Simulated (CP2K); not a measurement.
# Inner-shell spectrum of benzaldehyde, part 2 of 2

Aim: the absorption lines of gas-phase benzaldehyde (O K edge), atom by atom, and how they depend on functional, basis and the core-level correction.

CP2K 2026.2; core excitations of benzaldehyde by linear-response TDDFT with core-valence separation.

So far. Step 4 (GW2X correction, O K edge): Against PBEh(45%) in aug-cc-pVDZ, the leading line moves by +4.68 eV, to 530.79 eV. Step 5 (Another functional, O K edge): Against PBEh(45%) in aug-cc-pVDZ, the leading line moves by -7.76 eV, to 518.35 eV; the strength of O1's goes from 0.0423 to 0.0334. The next line of O1 over the strength cut lies 3.85 eV higher, against 5.71.

## Step 6: GW2X on another functional, O K edge

Level of this step: core excitations by linear-response TDDFT with core-valence separation, all-electron GAPW, PBE0, GW2X correction of the core level (CP2K).

Changed: functional from PBEh(45%) to PBE0 and GW2X switched on. The orbitals of the earlier run with this functional and basis are copied in, so most of the SCF is skipped.

File run.inp:

```
&GLOBAL
  PROJECT mol
  RUN_TYPE ENERGY
  PRINT_LEVEL LOW
  PREFERRED_DIAG_LIBRARY SCALAPACK
&END GLOBAL
&FORCE_EVAL
  &DFT
    BASIS_SET_FILE_NAME EMSL_BASIS_SETS
    POTENTIAL_FILE_NAME POTENTIAL
    AUTO_BASIS RI_XAS MEDIUM
    CHARGE 0
    &MGRID
      CUTOFF 300
      REL_CUTOFF 50
      NGRIDS 5
    &END MGRID
    &QS
      METHOD GAPW
    &END QS
    &POISSON
      PERIODIC NONE
      PSOLVER WAVELET
    &END POISSON
    &SCF
      SCF_GUESS RESTART
      EPS_SCF 1.0E-07
      MAX_SCF 60
    &END SCF
    &XC
      &XC_FUNCTIONAL
        &HYB_GGA_XC_PBEH
        &END HYB_GGA_XC_PBEH
      &END XC_FUNCTIONAL
      &HF
        FRACTION 0.25
        &MEMORY
          MAX_MEMORY 6000
        &END MEMORY
      &END HF
    &END XC
    &XAS_TDP
      &DONOR_STATES
        DEFINE_EXCITED BY_INDEX
        ATOM_LIST 1
        STATE_TYPES 1s
        N_SEARCH 8
        LOCALIZE
      &END DONOR_STATES
      TAMM_DANCOFF T
      N_EXCITED 30
      GRID O 150 200
      &KERNEL
        RI_REGION 3
        &XC_FUNCTIONAL
          &HYB_GGA_XC_PBEH
          &END HYB_GGA_XC_PBEH
        &END XC_FUNCTIONAL
        &EXACT_EXCHANGE
          FRACTION 0.25
        &END EXACT_EXCHANGE
      &END KERNEL
      &GW2X
      &END GW2X
    &END XAS_TDP
    &LOCALIZE
    &END LOCALIZE
  &END DFT
  &SUBSYS
    &CELL
      ABC 14 14 14
      PERIODIC NONE
    &END CELL
    &TOPOLOGY
      &CENTER_COORDINATES
      &END CENTER_COORDINATES
    &END TOPOLOGY
    &COORD
      O     2.874005   -1.455282   -0.131033
      C     2.312614   -0.371203   -0.254564
      C     0.858758   -0.145451   -0.093613
      C     0.334853    1.147680   -0.252291
      C    -1.034973    1.372187   -0.101035
      C    -1.884339    0.304727    0.208487
      C    -1.365931   -0.988880    0.366024
      C    -0.000673   -1.214020    0.215740
      H     2.901109    0.546341   -0.507232
      H     1.006247    1.974121   -0.493758
      H    -1.442974    2.375427   -0.222868
      H    -2.954102    0.478691    0.326812
      H    -2.033924   -1.815790    0.606366
      H     0.429329   -2.208547    0.332965
    &END COORD
    &KIND O
      BASIS_SET aug-cc-pVDZ
      POTENTIAL ALL
    &END KIND
    &KIND C
      BASIS_SET aug-cc-pVDZ
      POTENTIAL ALL
    &END KIND
    &KIND H
      BASIS_SET aug-cc-pVDZ
      POTENTIAL ALL
    &END KIND
  &END SUBSYS
&END FORCE_EVAL
```

Command:

```sh
$ OMP_NUM_THREADS=4 cp2k.psmp -i run.inp -o run.out
```

Numbers of over 12 decimals in the logs are rounded to 6 here.

The log of the run:

```text
 [... SCF ...]
 Total energy:                                              -345.211789
 [...]
  # Start of calculations for donor state of type 1s for atom   1 of kind O
    The following localized MO(s) have been associated with the donor state(s)
    based on the overlap with the components of a minimal STO basis:
                                             Spin   MO index     overlap(sum)
                                                1          1          0.99496
[...]
4                        0.000343
      Final GW2X shift for this donor MO (eV):  14.423154
    Calculations done:
    First singlet XAS excitation energy (eV):                532.776956
    Ionization potentials for XPS (GW2X):                    537.601430
  !===========================================================================!
  !     End of TDDFPT driven X-rays absorption spectroscopy calculations      !
  !===========================================================================!
 ENERGY| Total FORCE_EVAL ( QS ) energy [hartree]           -343.436266
```

The job ended after 21 s (4 threads of Arm Neoverse V2, shared host; peak memory 3.3 GiB).

The closing ENERGY line (-343.436 Ha) differs from the SCF total energy (-345.212 Ha); it is printed after the GW2X step and isn't used here.

Against PBEh(45%) in aug-cc-pVDZ, the leading line moves by +6.67 eV, to 532.78 eV. The next line of O1 over the strength cut lies 3.85 eV higher, against 5.71.

```
atom  GW2X shift (eV)  core ionisation energy (eV)  leading line (eV)  term value (eV)
  O1            14.42                       537.60             532.78             4.82
```

## Step 7: Another basis, O K edge

Changed: basis from aug-cc-pVDZ to 6-31G*.

File run.inp:

```
&GLOBAL
  PROJECT mol
  RUN_TYPE ENERGY
  PRINT_LEVEL LOW
  PREFERRED_DIAG_LIBRARY SCALAPACK
&END GLOBAL
&FORCE_EVAL
  &DFT
    BASIS_SET_FILE_NAME EMSL_BASIS_SETS
    POTENTIAL_FILE_NAME POTENTIAL
    AUTO_BASIS RI_XAS MEDIUM
    CHARGE 0
    &MGRID
      CUTOFF 300
      REL_CUTOFF 50
      NGRIDS 5
    &END MGRID
    &QS
      METHOD GAPW
    &END QS
    &POISSON
      PERIODIC NONE
      PSOLVER WAVELET
    &END POISSON
    &SCF
      SCF_GUESS ATOMIC
      EPS_SCF 1.0E-07
      MAX_SCF 60
    &END SCF
    &XC
      &XC_FUNCTIONAL
        &HYB_GGA_XC_PBEH
          _BETA 0.45
        &END HYB_GGA_XC_PBEH
      &END XC_FUNCTIONAL
      &HF
        FRACTION 0.45
        &MEMORY
          MAX_MEMORY 6000
        &END MEMORY
      &END HF
    &END XC
    &XAS_TDP
      &DONOR_STATES
        DEFINE_EXCITED BY_INDEX
        ATOM_LIST 1
        STATE_TYPES 1s
        N_SEARCH 8
        LOCALIZE
      &END DONOR_STATES
      TAMM_DANCOFF T
      N_EXCITED 30
      GRID O 150 200
      &KERNEL
        RI_REGION 3
        &XC_FUNCTIONAL
          &HYB_GGA_XC_PBEH
            _BETA 0.45
          &END HYB_GGA_XC_PBEH
        &END XC_FUNCTIONAL
        &EXACT_EXCHANGE
          FRACTION 0.45
        &END EXACT_EXCHANGE
      &END KERNEL
    &END XAS_TDP
    &LOCALIZE
    &END LOCALIZE
  &END DFT
  &SUBSYS
    &CELL
      ABC 14 14 14
      PERIODIC NONE
    &END CELL
    &TOPOLOGY
      &CENTER_COORDINATES
      &END CENTER_COORDINATES
    &END TOPOLOGY
    &COORD
      O     2.874005   -1.455282   -0.131033
      C     2.312614   -0.371203   -0.254564
      C     0.858758   -0.145451   -0.093613
      C     0.334853    1.147680   -0.252291
      C    -1.034973    1.372187   -0.101035
      C    -1.884339    0.304727    0.208487
      C    -1.365931   -0.988880    0.366024
      C    -0.000673   -1.214020    0.215740
      H     2.901109    0.546341   -0.507232
      H     1.006247    1.974121   -0.493758
      H    -1.442974    2.375427   -0.222868
      H    -2.954102    0.478691    0.326812
      H    -2.033924   -1.815790    0.606366
      H     0.429329   -2.208547    0.332965
    &END COORD
    &KIND O
      BASIS_SET 6-31G*
      POTENTIAL ALL
    &END KIND
    &KIND C
      BASIS_SET 6-31G*
      POTENTIAL ALL
    &END KIND
    &KIND H
      BASIS_SET 6-31G*
      POTENTIAL ALL
    &END KIND
  &END SUBSYS
&END FORCE_EVAL
```

The log of the run:

```text
 [... SCF ...]
 Total energy:                                              -345.187932
 [...]
  # Start of calculations for donor state of type 1s for atom   1 of kind O
    The following localized MO(s) have been associated with the donor state(s)
    based on the overlap with the components of a minimal STO basis:
                                             Spin   MO index     overlap(sum)
                                                1          1          0.99832
    The next best overlap for spin 1 is 0.00000 for MO with index    1
    Mulliken population analysis retricted to the associated MO(s) yields:
                                                  Spin  MO index     charge
                                                     1         1      0.999
    Calculations done:
    First singlet XAS excitation energy (eV):                526.113615
  !===========================================================================!
  !     End of TDDFPT driven X-rays absorption spectroscopy calculations      !
  !===========================================================================!
 ENERGY| Total FORCE_EVAL ( QS ) energy [hartree]           -345.187932
```

It took 33 s on 4 threads; peak memory 1.8 GiB; 67 s of CPU time.

Against PBEh(45%) in aug-cc-pVDZ, the leading lines stay where they were. The next line of O1 over the strength cut lies 6.06 eV higher, against 5.71.

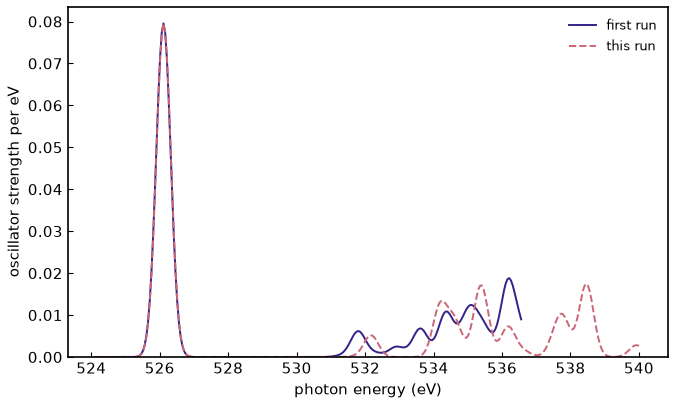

This run beside the first.

## Step 8: Another input, O K edge

In this try the input is made faulty on purpose, to show what that does.

File run.inp:

```
&GLOBAL
  PROJECT mol
  RUN_TYPE ENERGY
  PRINT_LEVEL LOW
  PREFERRED_DIAG_LIBRARY SCALAPACK
&END GLOBAL
&FORCE_EVAL
  &DFT
    BASIS_SET_FILE_NAME EMSL_BASIS_SETS
    POTENTIAL_FILE_NAME POTENTIAL
    AUTO_BASIS RI_XAS MEDIUM
    CHARGE 0
    &MGRID
      CUTOFF 300
      REL_CUTOFF 50
      NGRIDS 5
    &END MGRID
    &QS
      METHOD GAPW
    &END QS
    &POISSON
      PERIODIC NONE
      PSOLVER WAVELET
    &END POISSON
    &SCF
      SCF_GUESS RESTART
      EPS_SCF 1.0E-07
      MAX_SCF 60
    &END SCF
    &XC
      &XC_FUNCTIONAL
        &HYB_GGA_XC_PBEH
          _BETA 0.45
        &END HYB_GGA_XC_PBEH
      &END XC_FUNCTIONAL
      &HF
        FRACTION 0.45
        &MEMORY
          MAX_MEMORY 6000
        &END MEMORY
      &END HF
    &END XC
    &XAS_TDP
      &DONOR_STATES
        DEFINE_EXCITED BY_INDEX
        ATOM_LIST 1
        STATE_TYPES 1s
        N_SEARCH 8
        LOCALIZE
      &END DONOR_STATES
      TAMM_DANCOFF T
      N_EXCITED 2
      GRID O 150 200
      &KERNEL
        RI_REGION 3
        &XC_FUNCTIONAL
          &HYB_GGA_XC_PBEH
            _BETA 0.45
          &END HYB_GGA_XC_PBEH
        &END XC_FUNCTIONAL
        &EXACT_EXCHANGE
          FRACTION 0.45
        &END EXACT_EXCHANGE
      &END KERNEL
    &END XAS_TDP
    &LOCALIZE
    &END LOCALIZE
  &END DFT
  &SUBSYS
    &CELL
      ABC 14 14 14
      PERIODIC NONE
    &END CELL
    &TOPOLOGY
      &CENTER_COORDINATES
      &END CENTER_COORDINATES
    &END TOPOLOGY
    &COORD
      O     2.874005   -1.455282   -0.131033
      C     2.312614   -0.371203   -0.254564
      C     0.858758   -0.145451   -0.093613
      C     0.334853    1.147680   -0.252291
      C    -1.034973    1.372187   -0.101035
      C    -1.884339    0.304727    0.208487
      C    -1.365931   -0.988880    0.366024
      C    -0.000673   -1.214020    0.215740
      H     2.901109    0.546341   -0.507232
      H     1.006247    1.974121   -0.493758
      H    -1.442974    2.375427   -0.222868
      H    -2.954102    0.478691    0.326812
      H    -2.033924   -1.815790    0.606366
      H     0.429329   -2.208547    0.332965
    &END COORD
    &KIND O
      BASIS_SET aug-cc-pVDZ
      POTENTIAL ALL
    &END KIND
    &KIND C
      BASIS_SET aug-cc-pVDZ
      POTENTIAL ALL
    &END KIND
    &KIND H
      BASIS_SET aug-cc-pVDZ
      POTENTIAL ALL
    &END KIND
  &END SUBSYS
&END FORCE_EVAL
```

The log of the run:

```text
 [... SCF ...]
 Total energy:                                              -345.236218
 [...]
  # Start of calculations for donor state of type 1s for atom   1 of kind O
    The following localized MO(s) have been associated with the donor state(s)
    based on the overlap with the components of a minimal STO basis:
                                             Spin   MO index     overlap(sum)
                                                1          1          0.99575
    The next best overlap for spin 1 is 0.00000 for MO with index    1
    Mulliken population analysis retricted to the associated MO(s) yields:
                                                  Spin  MO index     charge
                                                     1         1      0.996
    Calculations done:
    First singlet XAS excitation energy (eV):                526.110206
  !===========================================================================!
  !     End of TDDFPT driven X-rays absorption spectroscopy calculations      !
  !===========================================================================!
 ENERGY| Total FORCE_EVAL ( QS ) energy [hartree]           -345.236218
```

Wall time 19 s (4 threads); peak memory 3.2 GiB; 59 s of CPU time.

The input has a fault: far too few excited states. Against PBEh(45%) in aug-cc-pVDZ, the leading lines stay where they were.

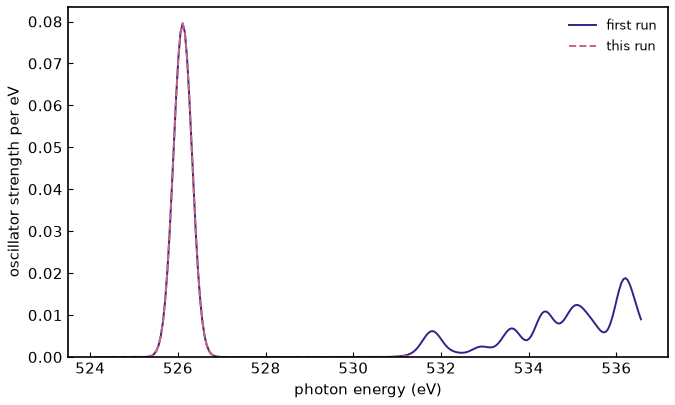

This run beside the first.

## Step 9: The O K edge level by level

```
           level  exact exchange (%)  O1 (eV)
            PBE0                  25   518.35
       PBEh(45%)                  45   526.11
     PBE0 + GW2X                  25   532.78
PBEh(45%) + GW2X                  45   530.79
```

Leading lines.

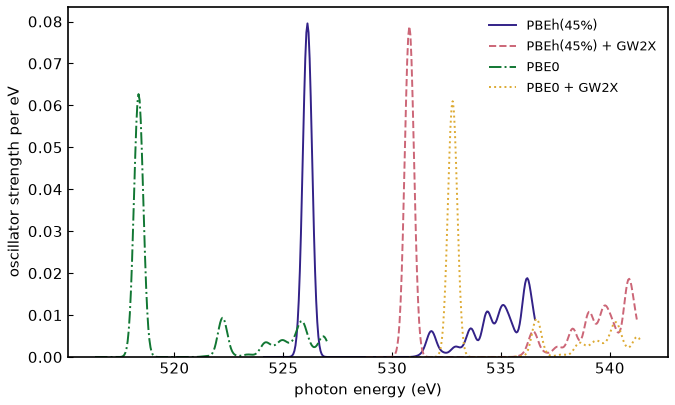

The spectrum at each level.

## Step 10: Outcome

```
O 1s ionisation energy, PBEh(45%) + GW2X  : O1 537.74 eV
O K edge, leading lines, PBEh(45%) + GW2X : O1 530.79 eV
```

**Reading.** With GW2X the ionisation energy of O1 follows the functional less (537.60 and 537.74 eV) than the term value does (4.82 and 6.95 eV). At the O K edge the leading line of O1 moves from 518.4 eV (PBE0) to 526.1 eV (PBEh(45%)); with GW2X it lies at 532.8 eV (PBE0) and 530.8 eV (PBEh(45%)). Lines are vertical, at one geometry, with no vibrational structure. GW2X ionisation energies and lines can be off by 1 to 2 eV either way, and a good line position may hide errors that cancel. These values hold no scalar relativity, about 0.4 eV for O 1s. Rydberg lines, and the discretised continuum above threshold, depend on the basis and the box.

[Banner, clock and machine lines of the logs are left out without a mark of their own.]

[Logs are printed without paths, hosts, clocks, repeated set-up lines and the standing remarks that a program may print on its own settings, such as how far it seeks lower states.]

[Hosts, paths, dates, database ids (printed as entryN), source tags and the programs' standing remarks are cut or masked in the printed files.]
